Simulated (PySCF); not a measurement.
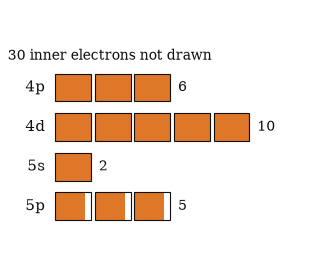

*The outer shells of the nominal configuration: a box for each of the 2l + 1 orbitals, shaded by the share of the shell that is filled, with the electron count at the right.*

## Atomic calculation, with input and output: Cs²⁺

System: Cs²⁺, configuration 1s2 2s2 2p6 3s2 3p6 3d10 4s2 4p6 4d10 5s2 5p5, multiplicity 2.
Method: unrestricted CCSD(T), jorge-DZP-DKH, spin-free X2C-1e, Gaussian nucleus (PySCF).

### The input
```python
from pyscf import gto, scf, dft, mp, cc
import basis_set_exchange as bse
mol = gto.M(atom="Cs 0 0 0", charge=2, spin=1, symmetry="D2h",
            basis=gto.basis.parse(bse.get_basis("jorge-DZP-DKH", elements=["Cs"], fmt="nwchem", header=False)),
            nucmod="G")
mf = scf.UHF(mol).sfx2c1e()
mf.irrep_nelec = {'Ag': (9, 9), 'B1g': (2, 2), 'B2g': (2, 2), 'B3g': (2, 2), 'B1u': (4, 4), 'B2u': (4, 4), 'B3u': (4, 3)}
mf.kernel()
mycc = cc.CCSD(mf, frozen=24).run()
mycc.ccsd_t()
```

The script is an equivalent of what the driver set up; the driver started from orbitals of its own, so the log can be shorter than this script's would be, and it computed the properties (radii, ⟨L²⟩, response) afterwards. It held the occupations shell by shell, which the script's counts by irreducible representation don't always enforce.

Launched within a batch (the task file carries these settings):
```bash
OMP_NUM_THREADS=1 python <driver script> TASK.json OUT
```

### Output (extracts)
```
CC2 = 0
CCSD nocc = (np.int64(3), np.int64(2)), nmo = (17, 17)
frozen orbitals [[0, 1, 2, 3, 4, 5, 6, 7, 8, 9, 10, 11, 12, 13, 14, 15, 16, 17, 18, 19, 20, 21, 22, 23], [0, 1, 2, 3, 4, 5, 6, 7, 8, 9, 10, 11, 12, 13, 14, 15, 16, 17, 18, 19, 20, 21, 22, 23]]
max_cycle = 100
direct = 0
conv_tol = 1e-08
conv_tol_normt = 1e-06
diis_space = 8
diis_start_cycle = 0
Init t2, MP2 energy = -0.00716750966709699
Init E_corr(UCCSD) = -0.00716750967160757
cycle = 1  E_corr(UCCSD) = -0.008237350461093  dE = -0.00106984079  norm(t1,t2) = 0.0090925
cycle = 2  E_corr(UCCSD) = -0.00843378114802054  dE = -0.000196430687  norm(t1,t2) = 0.0023681
cycle = 3  E_corr(UCCSD) = -0.00849559535884416  dE = -6.18142108e-05  norm(t1,t2) = 0.000841445
cycle = 4  E_corr(UCCSD) = -0.00849341133812202  dE = 2.18402072e-06  norm(t1,t2) = 0.000185655
cycle = 5  E_corr(UCCSD) = -0.00849385300220679  dE = -4.41664085e-07  norm(t1,t2) = 1.78834e-05
cycle = 6  E_corr(UCCSD) = -0.00849380813268656  dE = 4.48695202e-08  norm(t1,t2) = 2.78167e-06
cycle = 7  E_corr(UCCSD) = -0.00849381110767567  dE = -2.97498911e-09  norm(t1,t2) = 3.14996e-07
UCCSD converged
E(UCCSD) = -7779.787223504528  E_corr = -0.008493811107675667
UCCSD(T) correction = -2.7076833012824e-05
```

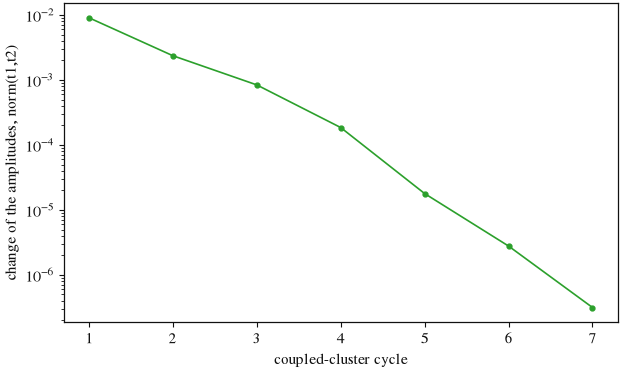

*Convergence: change of the amplitudes, norm(t1,t2) against the coupled-cluster cycle.*

The residual falls at every step. It goes from 0.0091 to 3.1×10⁻⁷ in 7 steps.

### Results in brief

```tsv
quantity	value
outcome	converged
total energy	−7779.7873 hartree
CCSD correlation	−0.008494 hartree
(T) correction	−0.000027 hartree
CCSD energy	−7779.7872 hartree
T1 diagnostic	0.001
hardware	1 thread of Arm Neoverse V2, 23 GiB of memory available, shared host
```

Run time: the PySCF run behind this took 0.11 s on one thread of Arm Neoverse V2. The machine was shared, so the time is rough. Work shared with other runs, such as the integrals, isn't counted.
